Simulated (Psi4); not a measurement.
# CH3BO (Borane carbonyl): CAM-B3LYP/def2-TZVP

Aim: the vertical singlet–triplet gap of CH3BO (Borane carbonyl) at CAM-B3LYP/def2-TZVP, from 2 runs. 

The calculation is run with Psi4 1.11.

1 further run of the same task is left out (set aside as unsound or not needed). Runs told in other sessions of the task aren't counted.

## Step 1: The molecule

CH3BO has 6 atoms, charge 0, and is taken as a singlet. As SMILES, `[BH3-]C#[O+]`. The coordinates come from a PBE0-D4/def2-TZVP relaxation.

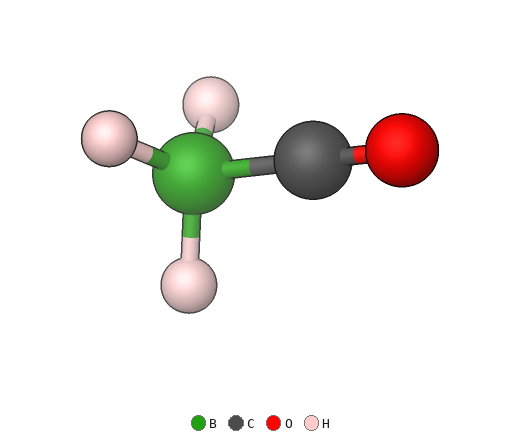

Viewed from a chosen angle; boron green, carbon dark grey, oxygen red, hydrogen pink.

## Step 2: Energy and gradient at CAM-B3LYP/def2-TZVP

job.in reads:

```
memory 2200 mb

molecule {
  0 1
  B     -0.275160     0.419730    -0.199910
  C      0.494180    -0.755680     0.359250
  O      1.068320    -1.631140     0.776320
  H     -1.437140     0.121710    -0.050320
  H      0.069540     0.485120    -1.356800
  H      0.080260     1.360240     0.471460
  symmetry c1
  no_reorient
  no_com
}

set {
  reference rks
  puream true
  e_convergence 1e-09
  d_convergence 1e-08
  scf_type pk
  dft_radial_points 99
  dft_spherical_points 590
}

E, wfn = gradient('cam-b3lyp/def2-TZVP', return_wfn=True)
oeprop(wfn, 'MULLIKEN_CHARGES', 'MAYER_INDICES', 'LOWDIN_CHARGES', title='CAM-B3LYP')
print_variables()
```

Command:

```bash
psi4 -i job.in -o job.out -n 1
```

job.out:

```text
[...]
  Running in c1 symmetry.
[...]
  Nuclear repulsion =   56.830250486033535
[...]
  Multiplicity = 1
[...]
  Nalpha       = 11
  Nbeta        = 11
[...]
    Number of basis functions: 111
[...]
   @RKS iter   1:  -139.83427601462097   -6.49288e-01   4.45359e-03 DIIS/ADIIS
[...]
   @RKS iter  10:  -139.95629464365643   -5.71276e-12   4.61271e-09 DIIS
[...]
    Orbital Energies [Eh]
    ---------------------
    Doubly Occupied:
       1A    -19.339090     2A    -10.422564     3A     -6.779962
       4A     -1.284441     5A     -0.742922     6A     -0.648083
       7A     -0.590562     8A     -0.590556     9A     -0.469587
      10A     -0.404018    11A     -0.404016
[...]
  @RKS Final Energy:  -139.95629464365643
   => Energetics <=
    Nuclear Repulsion Energy =             56.8302504860335347
    One-Electron Energy =                -300.7497362737082653
    Two-Electron Energy =                 117.8203381820430167
    DFT Exchange-Correlation Energy =     -13.8571470380247295
    Empirical Dispersion Energy =           0.0000000000000000
    VV10 Nonlocal Energy =                  0.0000000000000000
    Total Energy =                       -139.9562946436564346
[...]
 Multipole Moments:
 ------------------------------------------------------------------------------------
     Multipole            Electronic (a.u.)      Nuclear  (a.u.)        Total (a.u.)
 ------------------------------------------------------------------------------------
 L = 1.  Multiply by 2.5417464519 to convert [e a0] to [Debye]
 Dipole X            :        -16.4231301           16.7212416            0.2981115
 Dipole Y            :         25.0884605          -25.5443351           -0.4558746
 Dipole Z            :        -11.9358259           12.1525453            0.2167193
 Magnitude           :                                                    0.5862247
[...]
  -Total Gradient:
     Atom            X                  Y                   Z
    ------   -----------------  -----------------  -----------------
       1        0.002686521182    -0.004128053677     0.001953538523
       2       -0.006957239448     0.010610310613    -0.005051820185
       3        0.005041305723    -0.007658050217     0.003657724803
       4       -0.002176636984    -0.000604446644     0.000301444114
       5        0.000686449188     0.000069944539    -0.002167412190
       6        0.000719576735     0.001710262833     0.001306524040
[...]
  Mulliken Charges: (a.u.)
   Center  Symbol    Alpha    Beta     Spin     Total
       1     B     2.69393  2.69393  0.00000 -0.38786
       2     C     2.83325  2.83325  0.00000  0.33349
       3     O     3.99920  3.99920  0.00000  0.00160
       4     H     0.49121  0.49121  0.00000  0.01759
       5     H     0.49120  0.49120  0.00000  0.01759
       6     H     0.49120  0.49120  0.00000  0.01759
   Total alpha = 11.00000, Total beta = 11.00000, Total charge = -0.00000
  Lowdin Charges: (a.u.)
   Center  Symbol    Alpha    Beta     Spin     Total
[...]
```

It took 32 s on 1 thread of AMD EPYC 7R43 (Zen 3), shared host; peak memory 0.96 GiB.

## Step 3: The triplet: a single-point energy at UCAM-B3LYP/def2-TZVP

job.inp reads:

```
memory 2200 MB

molecule {
  0 3
  B     -0.275160     0.419730    -0.199910
  C      0.494180    -0.755680     0.359250
  O      1.068320    -1.631140     0.776320
  H     -1.437140     0.121710    -0.050320
  H      0.069540     0.485120    -1.356800
  H      0.080260     1.360240     0.471460
  symmetry c1
  no_reorient
  no_com
}

set {
  reference uks
  puream true
  e_convergence 1e-09
  d_convergence 1e-08
  scf_type pk
  dft_radial_points 99
  dft_spherical_points 590
  maxiter 100
}

energy_value, wavefunction = energy('cam-b3lyp/def2-TZVP', return_wfn=True)
```

Command:

```bash
psi4 -i job.inp -o job.out -n 1
```

job.out:

```text
[...]
  Running in c1 symmetry.
[...]
  Nuclear repulsion =   56.830250486033535
[...]
  Multiplicity = 3
[...]
  Nalpha       = 12
  Nbeta        = 10
[...]
    Number of basis functions: 111
[...]
   @UKS iter   1:  -139.58805300490050   -4.03065e-01   4.45692e-03 ADIIS/DIIS
[...]
   @UKS iter  34:  -139.71389878159778   -9.02673e-11   7.21796e-09 DIIS
[...]
   @S^2 Observed:                2.016137272E+00
[...]
    Orbital Energies [Eh]
    ---------------------
    Alpha Occupied:
       1A    -19.247106     2A    -10.289494     3A     -6.850225
       4A     -1.201735     5A     -0.744354     6A     -0.597444
       7A     -0.542875     8A     -0.541354     9A     -0.505941
      10A     -0.481489    11A     -0.457042    12A     -0.160492
    Alpha Virtual:
      13A      0.030023    14A      0.058487    15A      0.094591
      16A      0.110337    17A      0.110572    18A      0.165050
      19A      0.177588    20A      0.183987    21A      0.269304
      22A      0.290256    23A      0.292110    24A      0.318614
      25A      0.368480    26A      0.449471    27A      0.452368
[...]
  @UKS Final Energy:  -139.71389878159778
   => Energetics <=
    Nuclear Repulsion Energy =             56.8302504860335347
    One-Electron Energy =                -301.3101469065441051
    Two-Electron Energy =                 118.6573566988665220
    DFT Exchange-Correlation Energy =     -13.8913590599537358
    Empirical Dispersion Energy =           0.0000000000000000
    VV10 Nonlocal Energy =                  0.0000000000000000
    Total Energy =                       -139.7138987815977771
  UHF NO Occupations:
  HONO-2 :   10  A 1.9964878
  HONO-1 :   11  A 1.0000000
[...]
 Multipole Moments:
 ------------------------------------------------------------------------------------
     Multipole            Electronic (a.u.)      Nuclear  (a.u.)        Total (a.u.)
 ------------------------------------------------------------------------------------
 L = 1.  Multiply by 2.5417464519 to convert [e a0] to [Debye]
 Dipole X            :        -17.0798450           16.7212416           -0.3586034
 Dipole Y            :         26.3546292          -25.5443351            0.8102940
 Dipole Z            :        -12.3431845           12.1525453           -0.1906392
 Magnitude           :                                                    0.9063753
[...]
```

It took 80 s on 1 thread of AMD EPYC 7R43 (Zen 3), shared host; peak memory 0.96 GiB.

## Step 4: Outcome

At CAM-B3LYP/def2-TZVP:

| quantity | value |
| --- | --- |
| singlet: total energy | -139.95629 Eh |
| singlet: dipole moment | 1.49 D |
| singlet: HOMO energy | -10.99 eV |
| singlet: LUMO energy | -0.21 eV |
| singlet: HOMO–LUMO gap | 10.78 eV |
| singlet: largest force on an atom | 0.702 eV/Å |
| triplet: total energy | -139.71390 Eh |
| triplet: dipole moment | 2.30 D |
| triplet: HOMO energy (highest over α and β) | -4.37 eV |
| triplet: ⟨S²⟩ | 2.016 |
| vertical energy of the triplet above the singlet | 6.596 eV |

**Reading.** At this shape the triplet lies 6.60 eV (152 kcal/mol) above the singlet. The largest force (singlet) is 0.70 eV/Å: the shape isn't a stationary point for this species at this level. Mulliken charges (singlet) run from -0.39 on B1 to +0.33 on C2.
